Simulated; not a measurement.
# Strontium, diamond: HSE06 at the PBE geometry

How do the levels change when part of the exchange is made exact, and what does it cost? Spin polarisation is left out. The cell comes from an earlier PBE relaxation. Exact exchange is dear, so the k-mesh is coarse, and PBE is run on the same mesh for comparison.

Method: DFT, plane waves (420 eV) with PBE-made PAW files, scalar-relativistic; functionals as named at each step, in the unnamed code.

### 1 The starting structure

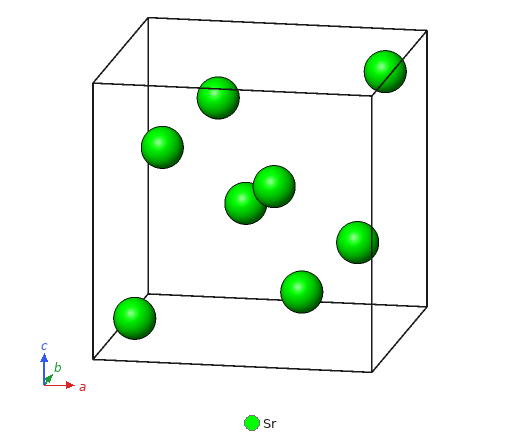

The structure, seen slightly off an axis (strontium green). The conventional cell is drawn; the run uses a primitive one. Any atoms on the faces are drawn again on the opposite ones.

Coordinates:

```
Sr
1.0
     0.00000    4.79763    4.79763
     4.79763    0.00000    4.79763
     4.79763    4.79763    0.00000
Sr
2
Cartesian
  1.1994 1.1994 1.1994
  8.3959 8.3959 8.3959
```

### 2 PBE, coarse mesh

The run with PBE.

Input file input.yaml:

```yaml
crystal:
  lattice:
    - [0.0, 4.7976322701, 4.7976322701]
    - [4.7976322701, 0.0, 4.7976322701]
    - [4.7976322701, 4.7976322701, 0.0]
  atoms:
    - { symbol: Sr, position: [0.125, 0.125, 0.125] }
    - { symbol: Sr, position: [0.875, 0.875, 0.875] }
hamiltonian:
  xc: pbe
  pseudopotentials:
    kind: paw
    paw:
      Sr: "pseudopotentials/Sr.paw"
basis:
  ecutwfc: 420
  fft_grid_basis: typed
kpoints:
  mp_grid: { grid: [3, 3, 3], shift: [0, 0, 0] }
magnetization:
  spin_polarized: false
scf:
  occupations: { method: fermi_dirac, width: 0.1 }
output:
  write_density: true
  write_potential: true
  elf: true
  volumetric_format: npy
```

Started as:

```
> dft run input.yaml --threads 4 --pin off --max-ram 8192MiB --backend cpu --events-out ev --progress --plain --runs-dir out
```

Log:

```text
Warning: RAYON_NUM_THREADS=4 ignored (pool sized by the plan → 4); use --threads N
Engine: dft, aarch64-unknown-linux-gnu
Pseudopotentials: kind: paw
Pseudopotential: Sr, paw, valence charge 10, recommended cutoff 420 eV (normal), <dir>
Functional definition: PBE
  parameter kappa = 0.804
  parameter beta = 0.06672455060314922
  exchange = pbe_x(kappa = kappa, mu = beta*pi^2/3)
  correlation = pbe_c(beta = beta)
Crystal: 2 atoms, lattice volume = 220.857 Å³
Basis set: ecut = 420 eV, 4285 PW (Γ)
Bands: 14, of which v1, the nominal top of the filled ones, is band 10 counted from 1 (9 counted from 0)
Symmetry: 48 space group operations
Space group: Fd-3m (ITA 227), of the structure as read, at distance tolerance 6.0e-5 Å
k-points: 4 of 27
Non-local potential: Sr, projectors of the file, l = 0: 3, l = 1: 2, l = 2: 2
PAW form: soft (Blöchl's): semilocal exchange-correlation on the pseudo side does not see the compensation charge
PAW one-centre angular grid: Sr, 110 points (default); XC on 64 Gauss nodes
Initial density: superposition of atomic densities (neutral atoms: chi_scale 0, normalization atom), corrected by the library's trained network
Initial wavefunctions: pseudopotential atomic-orbital guess
Functional: x = pbe(κ = 0.804, μ = 0.2195149727645171), c = pbe(β = 0.06672455060314922)
SCF iter   1: F=—  HF=-7086.571316 eV  |F-HF|=—  |Δ(HF+E_count)|=         —  Δρ=1.29e-3  dr2=1.84e-2  ethr=1.77e-3  ⟨swp⟩=8.0  Hψ=388  notcnv=0
preconditioner: auto → LDOS  [metal: Δε(μ)=0.077 eV  Ē_g=1.749 eV  σ=0.100 eV  W_gap=0.19  n_scr=14 (ndim 8)  ℏωp=5.0 eV  f_vac=0.075  D(μ)=4.26/eV (n_scr^D=26)  β→1.0]
SCF iter   2: F=—  HF=-7086.572545 eV  |F-HF|=—  |Δ(HF+E_count)|=   1.23e-3  Δρ=5.94e-4  dr2=3.31e-3  ethr=9.20e-5  ⟨swp⟩=2.8  Hψ=116  notcnv=0
SCF iter   3: F=—  HF=-7086.574039 eV  |F-HF|=—  |Δ(HF+E_count)|=   1.49e-3  Δρ=2.93e-4  dr2=5.60e-4  ethr=1.66e-5  ⟨swp⟩=2.0  Hψ=62  notcnv=0
SCF iter   4: F=—  HF=-7086.574099 eV  |F-HF|=—  |Δ(HF+E_count)|=   5.91e-5  Δρ=6.22e-5  dr2=1.62e-5  ethr=2.80e-6  ⟨swp⟩=3.2  Hψ=109  notcnv=0
SCF iter   5: F=—  HF=-7086.574065 eV  |F-HF|=—  |Δ(HF+E_count)|=   3.33e-5  Δρ=1.81e-5  dr2=9.73e-7  ethr=8.10e-8  ⟨swp⟩=2.2  Hψ=90  notcnv=0
SCF iter   6: F=-7086.574068 eV  HF=-7086.574068 eV  |F-HF|=6.05e-8  |Δ(HF+E_count)|=   3.09e-6  Δρ=3.93e-6  dr2=3.90e-8  ethr=5.00e-10  ⟨swp⟩=6.8  Hψ=256  notcnv=0
SCF 1 converged in 6 iterations: F = -7086.574068 eV  dr2 = 3.90e-8
SCF converged after 6 iterations
Free energy (F): -7086.574068 eV
Harris-Foulkes:  -7086.574068 eV  (|F-HF|=6.05e-8)
Internal energy: -7086.447021 eV  (E = F + TS)
E sigma→0 (E₀):  -7086.510545 eV
Entropy (-TS):   -0.127047 eV (-63.524 meV/atom)
Fermi energy:    1.324587 eV
--- Per-component energies (eV) ---
  E_band       = -361.098887
  E_kinetic    = 477.554954
  E_local      = -2018.403111  (includes V_loc(G=0)·N_el)
  E_nonlocal   = 407.554516
  E_hartree    = 583.943628
  E_xc         = -339.074211
  E_vxc        = -313.963348  (∫ρ·V_xc dr)
  E_paw        = -5389.624218  (= ΣΔE_a)
  E_vpaw       = -81.725750  (= ΣTr[D̂ρ^β])
  E_aug_tail   = -0.000002  (compensation charges beyond the density's cutoff)
  E_ewald      = -808.398578
  E_smearing   = -0.127047  (= −TS)
  E_closure    = -0.000000  (closes the sum)
  Σ components = -7086.574068   (vs F -7086.574068, Δ=0.00e0)
--- Band table (eV) ---
  k-point 0: bands = ["-36.1982", "-36.1853", "-18.1758", "-18.1758", "-18.1758", "-18.1072", "-18.1072", "-18.1072", "-1.2241", "2.0832", "2.0832", "2.0832", "2.3162", "2.3162"]
  k-point 1: bands = ["-36.1960", "-36.1875", "-18.1805", "-18.1805", "-18.1725", "-18.1111", "-18.1026", "-18.1026", "-0.6928", "1.1848", "2.1117", "2.1117", "2.1890", "2.3250"]
  k-point 2: bands = ["-36.1950", "-36.1886", "-18.1854", "-18.1854", "-18.1590", "-18.1248", "-18.0977", "-18.0977", "-0.4768", "1.2748", "1.7738", "1.8996", "2.1670", "2.1670"]
  k-point 3: bands = ["-36.1934", "-36.1902", "-18.1890", "-18.1850", "-18.1543", "-18.1295", "-18.0981", "-18.0943", "0.0205", "0.7307", "1.3672", "1.8819", "2.2629", "2.3238"]
```

Wall time 0.36 s (4 threads of Arm Neoverse V2, shared host); peak memory 0.36 GiB.

Axes a, b and c in the maps are those of the conventional cell.

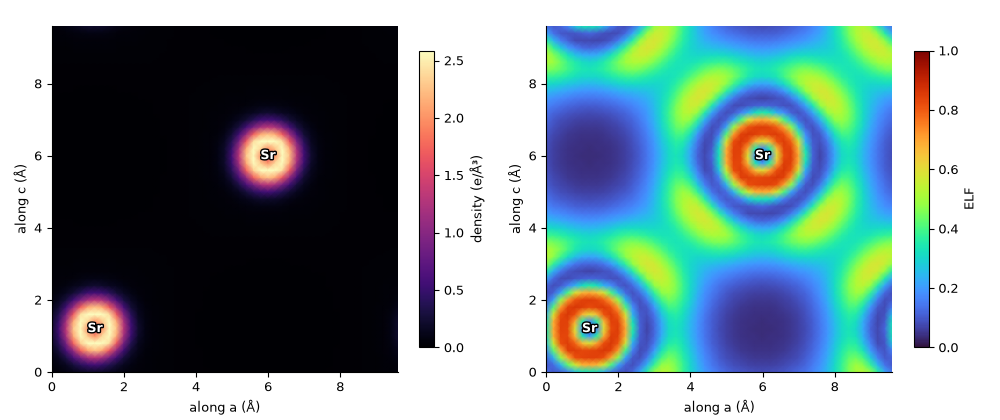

Density (left) and ELF (right) in the ac plane at y = 0.125 (fractional), which holds Sr. Only atoms in the plane are labelled. Both are smooth PAW fields of the valence electrons: close to the nuclei they are not physical.

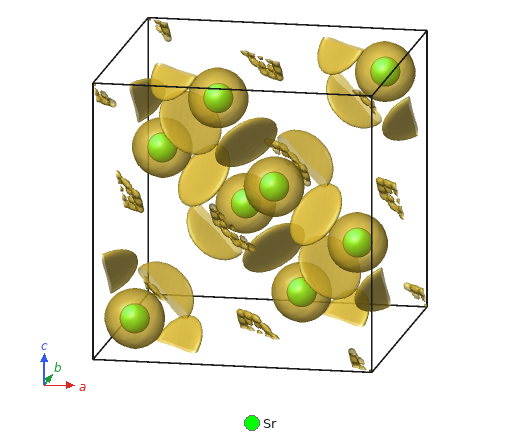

Surface of ELF = 0.66, a little under the main maxima, drawn in one cell.

The highest ELF values outside the cores: 0.72 between the atoms, 2.2 Å from Sr.

### 3 HSE06, coarse mesh

The run with HSE06.

input.yaml, as its differences from that of step 2:

```diff
@@ -9,3 +9,3 @@
 hamiltonian:
-  xc: pbe
+  xc: hse06
   pseudopotentials:
@@ -23,6 +23 @@
   occupations: { method: fermi_dirac, width: 0.1 }
-output:
-  write_density: true
-  write_potential: true
-  elf: true
-  volumetric_format: npy
```

Started as:

```
> dft run input.yaml --threads 4 --pin off --max-ram 8192MiB --backend cpu --events-out ev --progress --plain --runs-dir out
```

Log:

```text
Warning: RAYON_NUM_THREADS=4 ignored (pool sized by the plan → 4); use --threads N
[... 3 set-up lines as earlier in the session ...]
Functional definition: HSE06
  parameter a = 0.25
  parameter omega = 0.11/bohr
  exchange = pbe_x - a*pbe_x_sr(omega) + a*exact_x_sr(omega)
  correlation = pbe_c
Crystal: 2 atoms, lattice volume = 220.857 Å³
Basis set: ecut = 420 eV, 4285 PW (Γ)
Bands: 14, of which v1, the nominal top of the filled ones, is band 10 counted from 1 (9 counted from 0)
[... 2 set-up lines as earlier in the session ...]
k-points: 4 of 27
[... 2 set-up lines as earlier in the session ...]
PAW frozen core: Sr, regenerated for the run's functional, and the local potential with it (the file was generated under x = pbe(κ = 0.804, μ = 0.2195149727645171), c = pbe(β = 0.06672455060314922))
[... 3 set-up lines as earlier in the session ...]
Functional: x = pbe(κ = 0.804, μ = 0.2195149727645171), c = pbe(β = 0.06672455060314922), warm-up for x = pbe(κ = 0.804, μ = 0.2195149727645171) + 0.25 (exact − pbe) at short range (hse, ω = 0.20786987370883472 Å⁻¹), c = pbe(β = 0.06672455060314922); HSE06 as pw.x's `hse` composes it (authors' and Libxc's form: `xc: wpbeh`)
SCF iter   1: F=—  HF=-7086.572588 eV  |F-HF|=—  |Δ(HF+E_count)|=         —  Δρ=1.42e-3  dr2=1.94e-2  ethr=1.77e-3  ⟨swp⟩=13.2  Hψ=310  notcnv=0
preconditioner: auto → Kerker (q_TF=auto, 1.828 Å⁻¹)  [metal: Δε(μ)=0.074 eV  Ē_g=1.782 eV  σ=0.100 eV  W_gap=0.18  n_scr=14 (ndim 8)  ℏωp=5.0 eV  f_vac=0.075  D(μ)=4.29/eV (n_scr^D=26)]
SCF iter   2: F=—  HF=-7086.574095 eV  |F-HF|=—  |Δ(HF+E_count)|=   1.51e-3  Δρ=1.03e-3  dr2=1.24e-2  ethr=9.71e-5  ⟨swp⟩=9.0  Hψ=162  notcnv=0
SCF iter   3: F=—  HF=-7086.573922 eV  |F-HF|=—  |Δ(HF+E_count)|=   1.73e-4  Δρ=4.64e-4  dr2=3.14e-3  ethr=6.18e-5  ⟨swp⟩=5.8  Hψ=136  notcnv=0
iter 4 solved again at ethr=6.40e-7 eV; its pass at ethr=1.57e-5 eV (dr2=1.28e-4 eV) is discarded
SCF iter   4: F=—  HF=-7086.574454 eV  |F-HF|=—  |Δ(HF+E_count)|=   5.32e-4  Δρ=1.74e-4  dr2=1.26e-4  ethr=6.40e-7  ⟨swp⟩=6.2  Hψ=318  notcnv=0
SCF iter   5: F=—  HF=-7086.574586 eV  |F-HF|=—  |Δ(HF+E_count)|=   1.31e-4  Δρ=7.26e-5  dr2=2.77e-5  ethr=6.32e-7  ⟨swp⟩=4.0  Hψ=141  notcnv=0
SCF iter   6: F=—  HF=-7086.574672 eV  |F-HF|=—  |Δ(HF+E_count)|=   8.63e-5  Δρ=1.55e-5  dr2=1.28e-6  ethr=1.39e-7  ⟨swp⟩=5.8  Hψ=152  notcnv=0
SCF iter   7: F=—  HF=-7086.574675 eV  |F-HF|=—  |Δ(HF+E_count)|=   3.32e-6  Δρ=3.50e-6  dr2=4.79e-8  ethr=6.41e-9  ⟨swp⟩=10.2  Hψ=194  notcnv=0
SCF iter   8: F=—  HF=-7086.574676 eV  |F-HF|=—  |Δ(HF+E_count)|=   1.54e-7  Δρ=8.06e-7  dr2=2.16e-9  ethr=2.39e-10  ⟨swp⟩=6.0  Hψ=172  notcnv=0
SCF iter   9: F=-7086.574676 eV  HF=-7086.574676 eV  |F-HF|=4.38e-10  |Δ(HF+E_count)|=   1.13e-8  Δρ=2.00e-7  dr2=1.44e-10  ethr=1.08e-11  ⟨swp⟩=9.2  Hψ=190  notcnv=0
SCF 1 converged in 9 iterations: F = -7086.574676 eV  dr2 = 1.44e-10
Initial density: handed on by an earlier stage of this run
Initial wavefunctions: those handed on with the density
Functional: x = pbe(κ = 0.804, μ = 0.2195149727645171) + 0.25 (exact − pbe) at short range (hse, ω = 0.20786987370883472 Å⁻¹), c = pbe(β = 0.06672455060314922); HSE06 as pw.x's `hse` composes it (authors' and Libxc's form: `xc: wpbeh`)
Exchange kernel: α = 0.2500, screened, ω = 0.2079 Å⁻¹, Wigner–Seitz truncation, v(0) = 1044.5350 eV·Å³, q-mesh 3×3×3, nearest image of the exchange supercell L = 20.35 Å, pair-density grid 24×24×24, without the augmentation charges, whose exchange is taken in its separable form by FFT convolution over the k-point mesh (sized by the pseudopotential files, 40×40×40 at the most), smooth part of the exact exchange by density-matrix convolution
Frozen-core exchange: fock
iter 1 solved again at ethr=3.47e-5 eV; its pass at ethr=1.00e-1 eV (dr2=6.94e-3 eV) is discarded
SCF iter   1: F=—  HF=-7091.689775 eV  |F-HF|=—  |Δ(HF+E_count)|=         —  Δρ=1.12e-3  dr2=8.99e-3  ethr=3.47e-5  ⟨swp⟩=7.2  Hψ=311  notcnv=0
preconditioner: auto → Kerker (q_TF=auto, 1.828 Å⁻¹)  [metal: Δε(μ)=0.046 eV  Ē_g=2.176 eV  σ=0.100 eV  W_gap=0.12  n_scr=14 (ndim 8)  ℏωp=5.0 eV  f_vac=0.023  D(μ)=4.00/eV (n_scr^D=14)]
SCF iter   2: F=—  HF=-7091.688537 eV  |F-HF|=—  |Δ(HF+E_count)|=   1.24e-3  Δρ=7.20e-4  dr2=5.38e-3  ethr=3.47e-5  ⟨swp⟩=2.0  Hψ=99  notcnv=0
SCF iter   3: F=—  HF=-7091.687093 eV  |F-HF|=—  |Δ(HF+E_count)|=   1.44e-3  Δρ=1.76e-4  dr2=7.24e-4  ethr=2.28e-5  ⟨swp⟩=3.2  Hψ=111  notcnv=0
SCF iter   4: F=—  HF=-7091.691437 eV  |F-HF|=—  |Δ(HF+E_count)|=   4.34e-3  Δρ=1.88e-4  dr2=4.10e-4  ethr=1.55e-6  ⟨swp⟩=4.5  Hψ=166  notcnv=0
SCF iter   5: F=—  HF=-7091.691315 eV  |F-HF|=—  |Δ(HF+E_count)|=   1.23e-4  Δρ=4.11e-5  dr2=2.81e-5  ethr=1.55e-6  ⟨swp⟩=3.5  Hψ=113  notcnv=0
SCF iter   6: F=—  HF=-7091.691475 eV  |F-HF|=—  |Δ(HF+E_count)|=   1.60e-4  Δρ=3.77e-5  dr2=1.10e-5  ethr=5.21e-8  ⟨swp⟩=4.8  Hψ=183  notcnv=0
SCF iter   7: F=-7091.691473 eV  HF=-7091.691473 eV  |F-HF|=1.03e-7  |Δ(HF+E_count)|=   1.48e-6  Δρ=5.90e-6  dr2=7.02e-7  ethr=5.21e-8  ⟨swp⟩=3.5  Hψ=112  notcnv=0
SCF 2 stopped early in 7 iterations: F = -7091.691473 eV  dr2 = 7.02e-7
hybrid outer 1: dexx = +5.536e-3 eV, tail = 6.88e-6 eV
Exchange kernel: α = 0.2500, screened, ω = 0.2079 Å⁻¹, Wigner–Seitz truncation, v(0) = 1044.5350 eV·Å³, q-mesh 3×3×3, nearest image of the exchange supercell L = 20.35 Å, pair-density grid 24×24×24, without the augmentation charges, whose exchange is taken in its separable form by FFT convolution over the k-point mesh (sized by the pseudopotential files, 40×40×40 at the most), smooth part of the exact exchange by density-matrix convolution
Frozen-core exchange: fock
SCF iter   1: F=—  HF=-7091.691528 eV  |F-HF|=—  |Δ(HF+E_count)|=         —  Δρ=1.88e-5  dr2=5.65e-7  ethr=1.72e-7  ⟨swp⟩=7.2  Hψ=183  notcnv=0
preconditioner: auto → Kerker (q_TF=auto, 1.828 Å⁻¹)  [metal: Δε(μ)=0.065 eV  Ē_g=2.168 eV  σ=0.100 eV  W_gap=0.16  n_scr=14 (ndim 8)  ℏωp=5.0 eV  f_vac=0.013  D(μ)=3.94/eV (n_scr^D=14)]
iter 2 solved again at ethr=5.01e-11 eV; its pass at ethr=2.33e-9 eV (dr2=1.00e-8 eV) is discarded
SCF iter   2: F=-7091.691528 eV  HF=-7091.691528 eV  |F-HF|=8.45e-9  |Δ(HF+E_count)|=   1.07e-7  Δρ=4.35e-6  dr2=5.78e-8  ethr=5.01e-11  ⟨swp⟩=3.8  Hψ=257  notcnv=0
SCF 3 converged in 2 iterations: F = -7091.691528 eV  dr2 = 5.78e-8
hybrid outer 2: dexx = +3.505e-7 eV, tail = 1.28e-7 eV, Δε = 7.06e-4 eV (about 9.38e-5 eV left of the loop's levels)
hybrid SCF converged: 2 outer / 9 inner (+9 warm-up), last move |dexx| = 3.50e-7 eV, tail = 1.28e-7 eV
Stability not checked: this state was not tested for a lower state beside it, because the functional holds exact exchange (a hybrid, or Hartree-Fock), whose exchange loop this test does not read (fock_operator; see scf.lower_state_search)
Free energy (F): -7091.691528 eV
Frozen-core exchange: fock
Harris-Foulkes:  -7091.691528 eV  (|F-HF|=8.45e-9)
Internal energy: -7091.576190 eV  (E = F + TS)
E sigma→0 (E₀):  -7091.633859 eV
Entropy (-TS):   -0.115338 eV (-57.669 meV/atom)
Fermi energy:    1.346623 eV
--- Per-component energies (eV) ---
  E_band       = -393.691981
  E_kinetic    = 477.075035
  E_local      = -2014.073498  (includes V_loc(G=0)·N_el)
  E_nonlocal   = 406.641575
  E_hartree    = 581.327064
  E_xc         = -270.706297
  E_vxc        = -250.199420  (∫ρ·V_xc dr)
  E_exx        = -44.414614  (= α·E_x^exact, valence–valence)
  E_paw        = -5418.282845  (= ΣΔE_a)
  E_vpaw       = -86.959943  (= ΣTr[D̂ρ^β])
  E_aug_tail   = -0.000002  (compensation charges beyond the density's cutoff)
  E_ewald      = -808.398578
  E_core_change = -0.744030  (= ΣΔE_core)
  E_smearing   = -0.115338  (= −TS)
  E_closure    = 0.000000  (closes the sum)
  Σ components = -7091.691528   (vs F -7091.691528, Δ=9.09e-13)
--- Band table (eV) ---
  k-point 0: bands = ["-39.1624", "-39.1492", "-19.8529", "-19.8529", "-19.8529", "-19.7794", "-19.7794", "-19.7794", "-1.6684", "2.4065", "2.4065", "2.4065", "2.7682"]
  k-point 1: bands = ["-39.1601", "-39.1514", "-19.8579", "-19.8579", "-19.8498", "-19.7844", "-19.7746", "-19.7746", "-1.0377", "1.1632", "2.4581", "2.4581", "2.5391"]
  k-point 2: bands = ["-39.1591", "-39.1525", "-19.8631", "-19.8631", "-19.8355", "-19.7990", "-19.7697", "-19.7697", "-0.7853", "1.3234", "2.0500", "2.1482", "2.3685"]
  k-point 3: bands = ["-39.1574", "-39.1541", "-19.8673", "-19.8627", "-19.8305", "-19.8041", "-19.7701", "-19.7664", "-0.1882", "0.6449", "1.3887", "2.1683", "2.4655"]
  guard bands above this table: 1 of the run's 14 bands, where the rule asks 2: the bands that hold charge and the lowest empty level above them stay in the table. The solve was not asked for them (output.publish_guard_bands: true or output.eigenvalues: true publishes all)
```

Run time: 4.6 s. Hardware: 4 threads of Arm Neoverse V2, shared host; peak memory 1.2 GiB.

### 4 Side by side

```csv
functional,gap on the mesh,Fermi energy (eV),SCF cycles,exchange loops,CPU time
PBE,none (levels filled in part),1.325,6,-,0.98 s
HSE06,none (levels filled in part),1.347,18,2,15 s
```

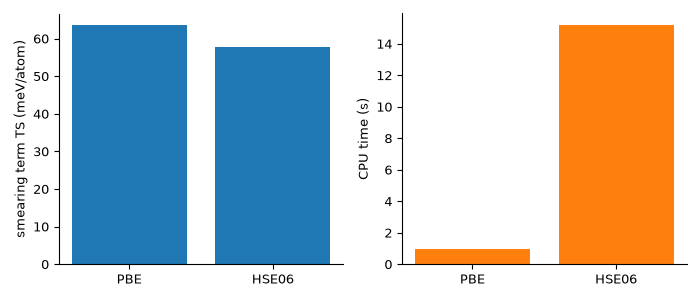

Smearing term and CPU time by functional.

### 5 What came out

| quantity | value |
| --- | --- |
| PBE: gap | none (levels filled in part) |
| HSE06: gap | none (levels filled in part) |
| HSE06: SCF cycles, exchange loops | 18, 2 |
| HSE06: CPU time over that of PBE | 15 |
| HSE06: relative to fcc | +937 meV/atom |

What this shows: Neither PBE nor HSE06 shows a clean gap on this mesh. The hybrid took 15 times as much CPU time as PBE on the same settings. HSE06 needed 2 outer loops of the exchange operator. The dense-mesh value adds -10.4 meV/atom, the change that PBE shows between the coarse mesh and its own dense run (not shown). Under HSE06 it lies 937 meV/atom above fcc (computed apart in the same way); on such meshes a few tens of meV are uncertain for metals. Absolute energies differ from functional to functional, by eV per atom at times, and say nothing by themselves.
